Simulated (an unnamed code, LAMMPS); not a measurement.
# Glassy CaAl2Si2O8 (91 atoms) in motion, part 3 of 3

Aim: follow glassy CaAl2Si2O8 (91 atoms) for a short time with forces from DFT, then look at structure and electrons in the last frame.

unnamed code; Kohn-Sham DFT, PBE, PAW (set soft_2), plane waves.

The cell: 14 Al, 7 Ca, 56 O and 14 Si. The quench rate of 10 K/ps is orders of magnitude faster than experiment. The network of bonds at the start is that of the classical potential that made the cell. Only the Γ point is sampled, in a cell whose shortest periodic width is 11 Å.

So far, density (g/cm³): step 5 (distances and neighbours late in the run) 2.71.

### Step 6. Single point at the last frame

The last frame is solved once more, with the analyses that the dynamics left out.

File input.yaml:

```yaml
crystal:
  lattice:
    - [10.6093, 0.0, 0.0]
    - [0.0, 10.6093, 0.0]
    - [0.0, 0.0, 10.6093]
  atoms:
    - { symbol: Al, position: [0.86954, 0.97467, 0.86247] }
    - { symbol: Al, position: [0.92285, 0.76667, 0.35334] }
    - { symbol: Al, position: [0.07311, 0.1861, 0.78561] }
    - { symbol: Al, position: [0.8571, 0.28763, 0.13125] }
    - { symbol: Al, position: [0.15398, 0.29064, 0.04827] }
    - { symbol: Al, position: [0.29647, 0.01834, 0.8609] }
    - { symbol: Al, position: [0.80931, 0.47167, 0.3828] }
    - { symbol: Al, position: [0.4969, 0.7217, 0.204] }
    - { symbol: Al, position: [0.84532, 0.27746, 0.86129] }
    - { symbol: Al, position: [0.22455, 0.58121, 0.65702] }
    - { symbol: Al, position: [0.88465, 0.68878, 0.81947] }
    - { symbol: Al, position: [0.94094, 0.45884, 0.64516] }
    - { symbol: Al, position: [0.56556, 0.92771, 0.88221] }
    - { symbol: Al, position: [0.21739, 0.14616, 0.50051] }
    - { symbol: Ca, position: [0.62009, 0.12179, 0.6684] }
    - { symbol: Ca, position: [0.87593, 0.56433, 0.09105] }
    - { symbol: Ca, position: [0.41832, 0.87614, 0.59231] }
    - { symbol: Ca, position: [0.70354, 0.74589, 0.60975] }
    - { symbol: Ca, position: [0.28779, 0.48823, 0.22197] }
    - { symbol: Ca, position: [0.07117, 0.91069, 0.62906] }
    - { symbol: Ca, position: [0.32832, 0.99593, 0.25283] }
    - { symbol: O, position: [0.30261, 0.29809, 0.11778] }
    - { symbol: O, position: [0.15637, 0.04678, 0.7738] }
    - { symbol: O, position: [0.08193, 0.50562, 0.56831] }
    - { symbol: O, position: [0.57741, 0.83326, 0.29405] }
    - { symbol: O, position: [0.25902, 0.00382, 0.55099] }
    - { symbol: O, position: [0.85673, 0.58608, 0.68436] }
    - { symbol: O, position: [0.19303, 0.62046, 0.38182] }
    - { symbol: O, position: [0.82075, 0.13773, 0.59483] }
    - { symbol: O, position: [0.93367, 0.75302, 0.19178] }
    - { symbol: O, position: [0.93645, 0.59311, 0.38709] }
    - { symbol: O, position: [0.55731, 0.76078, 0.83898] }
    - { symbol: O, position: [0.57287, 0.64563, 0.07056] }
    - { symbol: O, position: [0.28064, 0.84804, 0.89553] }
    - { symbol: O, position: [0.34907, 0.24594, 0.51558] }
    - { symbol: O, position: [0.14, 0.86769, 0.11893] }
    - { symbol: O, position: [0.98165, 0.9871, 0.24096] }
    - { symbol: O, position: [0.16773, 0.25394, 0.8981] }
    - { symbol: O, position: [0.96822, 0.34489, 0.75754] }
    - { symbol: O, position: [0.24547, 0.63124, 0.0317] }
    - { symbol: O, position: [0.79148, 0.83281, 0.42601] }
    - { symbol: O, position: [0.10941, 0.39317, 0.33079] }
    - { symbol: O, position: [0.10699, 0.45027, 0.05074] }
    - { symbol: O, position: [0.70954, 0.98163, 0.8158] }
    - { symbol: O, position: [0.51703, 0.66616, 0.55483] }
    - { symbol: O, position: [0.44479, 0.00076, 0.77828] }
    - { symbol: O, position: [0.37059, 0.81252, 0.14213] }
    - { symbol: O, position: [0.49121, 0.28292, 0.95669] }
    - { symbol: O, position: [0.59516, 0.9671, 0.04676] }
    - { symbol: O, position: [0.90252, 0.84602, 0.7568] }
    - { symbol: O, position: [0.93388, 0.19123, 0.36833] }
    - { symbol: O, position: [0.32524, 0.47437, 0.58975] }
    - { symbol: O, position: [0.69321, 0.03823, 0.28786] }
    - { symbol: O, position: [0.60471, 0.9506, 0.5197] }
    - { symbol: O, position: [0.56232, 0.50861, 0.84909] }
    - { symbol: O, position: [0.87127, 0.37312, 0.51105] }
    - { symbol: O, position: [0.48768, 0.30838, 0.70286] }
    - { symbol: O, position: [0.23143, 0.7302, 0.59742] }
    - { symbol: O, position: [0.74362, 0.17147, 0.08828] }
    - { symbol: O, position: [0.34229, 0.08045, 0.00812] }
    - { symbol: O, position: [0.90761, 0.91741, 0.00774] }
    - { symbol: O, position: [0.68699, 0.28304, 0.80843] }
    - { symbol: O, position: [0.05669, 0.81603, 0.43879] }
    - { symbol: O, position: [0.18791, 0.5392, 0.8088] }
    - { symbol: O, position: [0.32001, 0.82361, 0.38542] }
    - { symbol: O, position: [0.53559, 0.42415, 0.47927] }
    - { symbol: O, position: [0.50157, 0.16363, 0.17721] }
    - { symbol: O, position: [0.46517, 0.58708, 0.30705] }
    - { symbol: O, position: [0.84097, 0.40957, 0.23894] }
    - { symbol: O, position: [0.7607, 0.64604, 0.91753] }
    - { symbol: O, position: [0.0683, 0.18997, 0.5741] }
    - { symbol: O, position: [0.00349, 0.6371, 0.93008] }
    - { symbol: O, position: [0.92614, 0.1337, 0.86116] }
    - { symbol: O, position: [0.16906, 0.10895, 0.33193] }
    - { symbol: O, position: [0.69293, 0.57788, 0.40153] }
    - { symbol: O, position: [0.86788, 0.37275, 0.9877] }
    - { symbol: O, position: [0.02074, 0.21967, 0.14943] }
    - { symbol: Si, position: [0.03175, 0.12778, 0.26798] }
    [... 7 atom lines left out ...]
    - { symbol: Si, position: [0.25625, 0.79172, 0.03434] }
    - { symbol: Si, position: [0.92242, 0.21824, 0.51439] }
    - { symbol: Si, position: [0.20112, 0.76428, 0.44567] }
    - { symbol: Si, position: [0.4219, 0.36332, 0.56477] }
    - { symbol: Si, position: [0.55805, 0.35444, 0.83518] }
    - { symbol: Si, position: [0.54224, 0.57255, 0.4372] }
kpoints:
  mp_grid: { grid: [1, 1, 1] }
hamiltonian:
  xc: pbe
scf:
  occupations: { method: fermi_dirac, width: 0.05 }
output:
  forces: true
  stress: true
  populations: true
  dos:
    method: { smearing: { sigma: 0.15 } }
    de: 0.1
    projected: { site_lists: { Al: [Al], Ca: [Ca], O: [O], Si: [Si] } }
  eigenvalues: true
  write_density: true
  write_potential: true
  volumetric_format: npy
```

Launch:

```console
dft run input.yaml --threads 4 --pin off --max-ram 8192MiB --backend cpu --events-out ev --progress --plain --runs-dir out
```

Numbers of over 12 decimals in the logs are rounded to 6 here.

The log of the run:

```text
[...]
Crystal: 91 atoms, lattice volume = 1194.154 Å³
Basis set: ecut = 420 eV, 23439 PW (Γ), exchange–correlation on 144×144×144 points (8 copies of the dense FFT grid, shifted against one another)
Bands: 343, of which v1, the nominal top of the filled ones, is band 252 counted from 1 (251 counted from 0)
Symmetry: 1 space group operations
[...]
k-points: 1
[...]
SCF iter   1: F=—  HF=-61037.344758 eV  |F-HF|=—  |Δ(HF+E_count)|=         —  Δρ=2.24e-3  dr2=8.61e-2  ethr=1.77e-3  ⟨swp⟩=7.0  Hψ=1664  notcnv=0  defer=68
[...]
SCF iter   9: F=-61037.343972 eV  HF=-61037.343972 eV  |F-HF|=1.32e-8  |Δ(HF+E_count)|=   1.92e-7  Δρ=1.89e-6  dr2=4.23e-8  ethr=1.98e-11  ⟨swp⟩=20.0  Hψ=3195  notcnv=0
SCF 1 converged in 9 iterations: F = -61037.343972 eV  dr2 = 4.23e-8
[...]
SCF converged after 9 iterations
Free energy (F): -61037.343972 eV
[...]
Internal energy: -61037.343972 eV  (E = F + TS)
E sigma→0 (E₀):  -61037.343972 eV
Fermi energy:    6.444787 eV
[...]
--- Forces (eV/Å), atoms counted from 1 ---
  atom   1  Al    -1.60131708     0.40996343    -0.54804261
  atom   2  Al    -0.27690743    -1.00618472     1.29953311
  atom   3  Al    -0.81175757     1.48588567    -0.36322653
  atom   4  Al    -0.42915790    -0.08349752    -0.75050446
  atom   5  Al    -1.79988381     0.89585704     0.52336608
  atom   6  Al    -0.22049626    -0.96198214    -0.92325697
  atom   7  Al     1.09482170    -0.31806670     0.32381211
  atom   8  Al     0.70294718     0.18581823    -0.42921657
  atom   9  Al    -0.05885804     0.79489300    -1.19712618
  atom  10  Al    -0.22777443    -2.67266673    -0.23796895
  atom  11  Al     0.84010891    -0.48567220    -0.17354397
  atom  12  Al     0.43266511    -1.08429171     0.07981240
  atom  13  Al     0.79802367     0.01664335     0.28521772
  atom  14  Al    -0.25544581     0.98386504    -0.64145328
[...]
atom  90  Si    -1.01969578     0.53517342    -0.25101219
  atom  91  Si     0.70855020     0.27166316     1.08946086
  max |Σ_I F_I| component: 2.31e-4 eV/Å
--- Stress (GPa, compression-positive) ---
        2.453614       0.467272      -1.614336
        0.467262       2.155345       0.625885
       -1.614345       0.625884       2.309739
  P = ⅓ Tr σ = 2.3062 GPa (23.062 kbar)
--- Band table (eV) ---
[...]
--- Löwdin populations: 91 sites ---
  site symbol       q [e]
     0     Al      1.6717
     1     Al      1.6544
     2     Al      1.6835
[...]
90     Si      2.3239
  spilling = 0.012103 (of n_electrons = 504.000000)
```

Run time: 20 s. Hardware: 4 threads of Arm Neoverse V1, shared host; peak memory 1.4 GiB.

Read from the output:

```
free energy                                      : -61037.3440 eV
free energy per atom                             : -670.7400 eV/atom
SCF cycles                                       : 9
pressure                                         : 2.306 GPa
r.m.s. force component                           : 0.8639 eV/Å
longest force                                    : 3.368 eV/Å
Fermi energy                                     : 6.445 eV
gap (highest filled to lowest empty level) : 3.108 eV
spilling of the projection                       : 0.0121
```

Neighbours are counted within 2.49 Å (O-Al), 2.12 Å (O-Si), 2.98 Å (O-Ca), the cutoffs taken from the dynamics.

Length of the force by element and coordination:

| element | coordination | atoms | mean length of the force (eV/Å) | spread | least | most |
| --- | --- | --- | --- | --- | --- | --- |
| Al | all | 14 | 1.41 | 0.510 | 0.844 | 2.69 |
| Al | 4 | 13 | 1.39 | 0.521 | 0.844 | 2.69 |
| Al | 5 | 1 | 1.73 | 0 | 1.73 | 1.73 |
| Ca | all | 7 | 0.830 | 0.358 | 0.279 | 1.39 |
| Ca | 5 | 1 | 1.39 | 0 | 1.39 | 1.39 |
| Ca | 6 | 5 | 0.828 | 0.235 | 0.554 | 1.19 |
| Ca | 7 | 1 | 0.279 | 0 | 0.279 | 0.279 |
| O | all | 56 | 1.23 | 0.618 | 0.235 | 2.67 |
| O | 2 | 18 | 1.42 | 0.623 | 0.552 | 2.51 |
| O | 3 | 33 | 1.14 | 0.615 | 0.235 | 2.67 |
| O | 4 | 5 | 1.16 | 0.459 | 0.541 | 1.86 |
| Si | all | 14 | 1.94 | 0.736 | 0.695 | 3.37 |

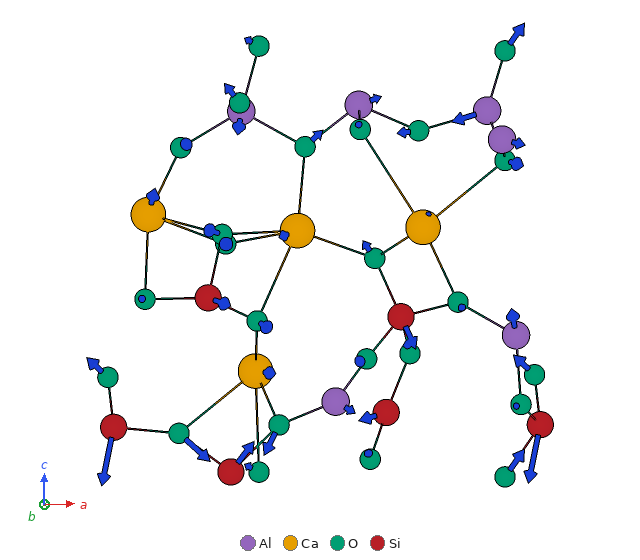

Forces as arrows; the longest in the cell is 3.37 eV/Å. Drawn is a slice 4 Å thick, seen along the normal of the ac plane.

Löwdin charges by element and coordination (they lack the spilled electrons, 0.067 e an atom on average):

| element | coordination | atoms | mean charge (e) | spread | least | most |
| --- | --- | --- | --- | --- | --- | --- |
| Al | all | 14 | 1.32 | 0.0398 | 1.25 | 1.39 |
| Al | 4 | 13 | 1.32 | 0.0413 | 1.25 | 1.39 |
| Al | 5 | 1 | 1.32 | 0 | 1.32 | 1.32 |
| Ca | all | 7 | 1.81 | 0.0194 | 1.77 | 1.84 |
| Ca | 5 | 1 | 1.82 | 0 | 1.82 | 1.82 |
| Ca | 6 | 5 | 1.81 | 0.022 | 1.77 | 1.84 |
| Ca | 7 | 1 | 1.81 | 0 | 1.81 | 1.81 |
| O | all | 56 | -0.87 | 0.0671 | -1.08 | -0.770 |
| O | 2 | 18 | -0.827 | 0.0452 | -0.935 | -0.770 |
| O | 3 | 33 | -0.881 | 0.0631 | -1.08 | -0.788 |
| O | 4 | 5 | -0.950 | 0.0525 | -1.03 | -0.878 |
| Si | all | 14 | 1.69 | 0.0422 | 1.61 | 1.75 |

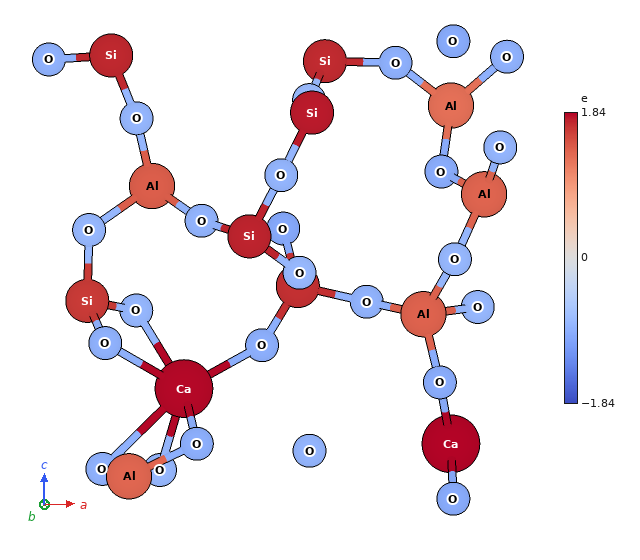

Atoms coloured by Löwdin charge. Drawn is a slice 4 Å thick, seen along the normal of the ac plane. Bonds to atoms that aren't drawn are left out.

States in the cell by windows of 1 eV, zero at the Fermi level; the larger projections on atomic orbitals stand beside the total:

| from (eV) | to (eV) | total | O p | Si p | Al p |
| --- | --- | --- | --- | --- | --- |
| -14 | -12 | 0.0 | 0.0 | 0.0 | 0.0 |
| -12 | -11 | 4.0 | 2.7 | 0.2 | 0.0 |
| -11 | -10 | 7.8 | 5.3 | 0.3 | 0.1 |
| -10 | -9 | 12.7 | 9.0 | 0.8 | 0.2 |
| -9 | -8 | 22.4 | 16.8 | 2.1 | 0.7 |
| -8 | -7 | 34.9 | 27.1 | 3.4 | 1.6 |
| -7 | -6 | 37.8 | 30.9 | 2.4 | 2.0 |
| -6 | -5 | 56.7 | 49.5 | 1.7 | 2.3 |
| -5 | -4 | 69.6 | 64.2 | 1.1 | 1.5 |
| -4 | -3 | 58.5 | 55.3 | 0.5 | 0.8 |
| -3 | -2 | 29.5 | 27.9 | 0.4 | 0.3 |
| -2 | -1 | 2.1 | 2.0 | 0.0 | 0.0 |
| -1 | 1 | 0.0 | 0.0 | 0.0 | 0.0 |
| 1 | 2 | 2.0 | 0.0 | 0.0 | 0.1 |
| 2 | 3 | 1.1 | 0.1 | 0.1 | 0.2 |
| 3 | 4 | 27.7 | 2.0 | 1.8 | 3.4 |
| 4 | 5 | 42.1 | 2.7 | 3.2 | 4.9 |

Between -26 and -14 eV lie 154 more states.

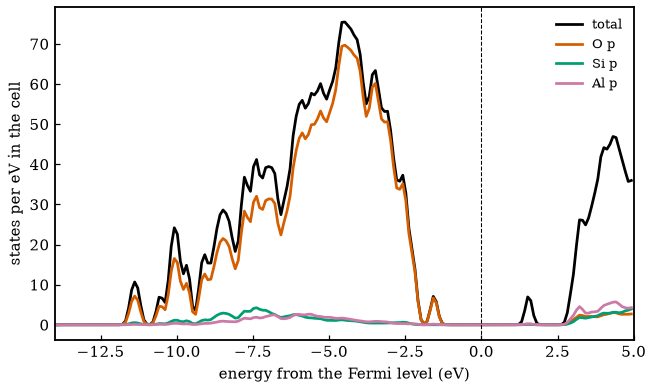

Total and projected density of states, with the broadening of the input.

The levels nearest the highest filled one (over half full), pooled over k-points and spins:

| level less the highest filled one (eV) | occupation |
| --- | --- |
| -0.964 | 2 |
| -0.918 | 2 |
| -0.855 | 2 |
| -0.703 | 2 |
| -0.645 | 2 |
| 0 | 2 |
| 3.11 | 0 |
| 4.52 | 0 |
| 4.72 | 0 |
| 4.74 | 0 |
| 4.83 | 0 |
| 4.88 | 0 |

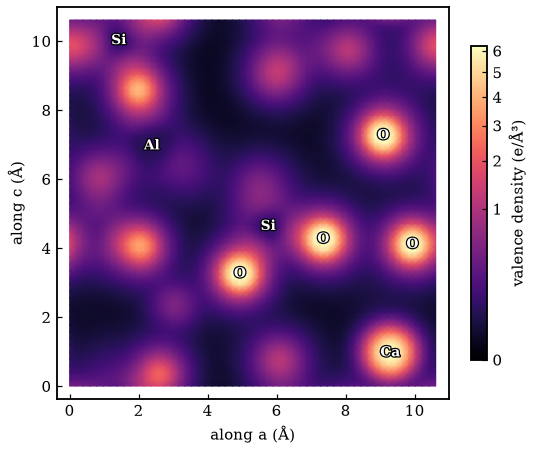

Valence density in the ac plane at fractional y = 0.578, with atoms of Al and Ca and O and Si within 0.2 Å of it. It is the smooth field of the valence electrons, not physical close to the nuclei. The colour scale is stretched toward low values.

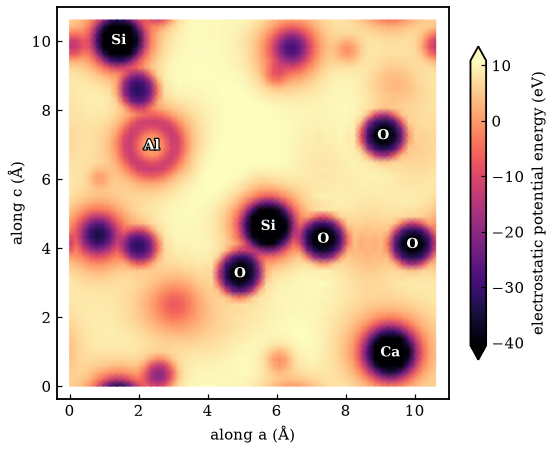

Electrostatic potential energy in the ac plane at fractional y = 0.578, with atoms of Al and Ca and O and Si within 0.2 Å of it. With pseudopotentials it is smooth inside the atoms' cores, unlike the true potential.

Mean Löwdin charges: Al +1.32, Ca +1.81, O -0.87, Si +1.69 e (they miss 1.2 % of the electrons, so they add up to more than the cell's charge).

Local excerpt of 11 atoms (numbers count through the whole input) about O46, which has 4 bonded neighbours where the commonest count for O is 3; x, y, z are measured from there.

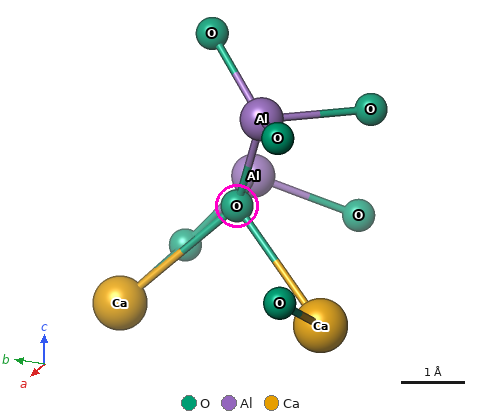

The atoms of the table, within 3.1 Å (arrows a, b, c point along x, y, z); some may hide others; the central atom is ringed.

| atom | x | y | z | distance (Å) | bonds | Löwdin charge (e) | Fx | Fy | Fz (eV/Å) |
| --- | --- | --- | --- | --- | --- | --- | --- | --- | --- |
| O46 | 0.00 | 0.00 | 0.00 | 0.00 | 4 | -0.98 | 0.78 | -0.01 | 0.72 |
| Al6 | -1.57 | 0.19 | 0.88 | 1.81 | 4 | 1.31 | -0.22 | -0.96 | -0.92 |
| Al13 | 1.28 | -0.78 | 1.10 | 1.86 | 4 | 1.25 | 0.80 | 0.02 | 0.29 |
| Ca17 | -0.28 | -1.32 | -1.97 | 2.39 | 6 | 1.77 | -0.63 | -0.57 | -0.17 |
| Ca15 | 1.86 | 1.28 | -1.17 | 2.54 | 6 | 1.79 | 0.79 | -0.47 | -0.19 |
| O34 | -1.74 | -1.62 | 1.24 | 2.68 | 2 | -0.81 | -0.65 | 0.29 | 0.84 |
| O60 | -1.09 | 0.85 | 2.44 | 2.80 | 3 | -0.86 | -0.51 | -0.15 | 0.29 |
| O44 | 2.81 | -0.20 | 0.40 | 2.84 | 3 | -0.96 | -0.88 | 0.32 | -0.13 |
| O32 | 1.19 | -2.55 | 0.64 | 2.88 | 3 | -0.86 | -0.03 | 0.37 | 0.14 |
| O23 | -3.06 | 0.49 | -0.05 | 3.10 | 3 | -0.94 | 0.34 | -1.08 | 0.34 |
| O26 | -1.97 | 0.03 | -2.41 | 3.11 | 3 | -1.08 | -0.08 | -1.48 | 0.12 |

The column of bonds counts only the pairs O-Al within 2.49 Å, O-Si within 2.12 Å, O-Ca within 2.98 Å; other neighbours, such as metal atoms beside each other in a compound, aren't counted, and periodic images can show an atom twice.

### Step 7. Summary of results

* mean temperature, second half: 339.2 K
* temperature swing, second half: 22.64 K
* mean pressure, second half: 1.998 GPa
* free energy per atom: -670.7400 eV/atom
* pressure: 2.306 GPa
* r.m.s. force component: 0.8639 eV/Å
* gap (highest filled to lowest empty level): 3.108 eV
* wall time of the 3 DFT runs: 48 min

What this shows: Over the second half of 354 fs the temperature averages 339 K with swings of 23 K r.m.s. The count of bonds goes from 154 in the first frame to 155 in the last, by one set of cutoffs: 1 pairs passed out of them and 2 came within. The run spans 0.35 ps, too short for its means to be equilibrium values. Counting bonds as in the table, 93 % of Al atoms have 4, 71 % of Ca atoms have 6, 59 % of O atoms have 3 and all Si atoms have 4 bonded neighbours. 77 % of the oxygens bridge two formers (Si and Al) and 11 % are non-bridging; 12 % join three. Between filled and empty levels lie 3.11 eV (at Γ alone); a semilocal functional tends to put such gaps too low. In a disordered cell it changes from sample to sample, and tail or defect levels can set it.

Caveats: The starting topology of bonds comes from the classical model; in DFT 1 of its 154 bonded pairs passed out of the cutoffs and 2 came within them. The pressure of 2.3 GPa is that of one thermal frame at a volume set beforehand, without the kinetic term.

Against the measurements quoted at the start:

| quantity | measured | this cell | difference | method of the measurement |
| --- | --- | --- | --- | --- |
| nearest Si–O distance | 1.6 Å | 1.64 Å | +2.5 % | high-energy XRD, PDF Gaussian fit |
| number of O about Si | 3.85 | 4 | +3.9 % | high-energy XRD, PDF Gaussian fit |
| nearest Al–O distance | 1.75 Å | 1.77 Å | +1.1 % | high-energy XRD, PDF Gaussian fit |
| number of O about Al | 4 | 4.07 | +1.8 % | high-energy XRD, PDF Gaussian fit |
| nearest Ca–O distance | 2.36 Å | 2.33 Å | -1.3 % | high-energy XRD, Gaussian fit to PDF |
| number of O about Ca | 5.2 | 6 | +15.4 % | high-energy XRD, Gaussian fit to PDF |

The cell differs from the measured distances by up to 2.5 % and neighbour counts by up to 15.4 %. Distances of this cell are positions of the first main peak of g(r), or bond means where the peak is narrow; means over all bonds within a cutoff lie farther out for broad shells. The network comes from the model that made the cell; in DFT 1 of its 154 bonded pairs passed out of the cutoffs and 2 came within them. Our coordination numbers hang on a cutoff, and experiments count neighbours in their own ways.

[Logs are printed without paths, hosts, clocks, repeated set-up lines and the standing remarks that a program may print on its own settings, such as how far it seeks lower states.]

[Hosts, paths, dates, database ids (printed as entryN), source tags and the programs' standing remarks are cut or masked in the printed files.]
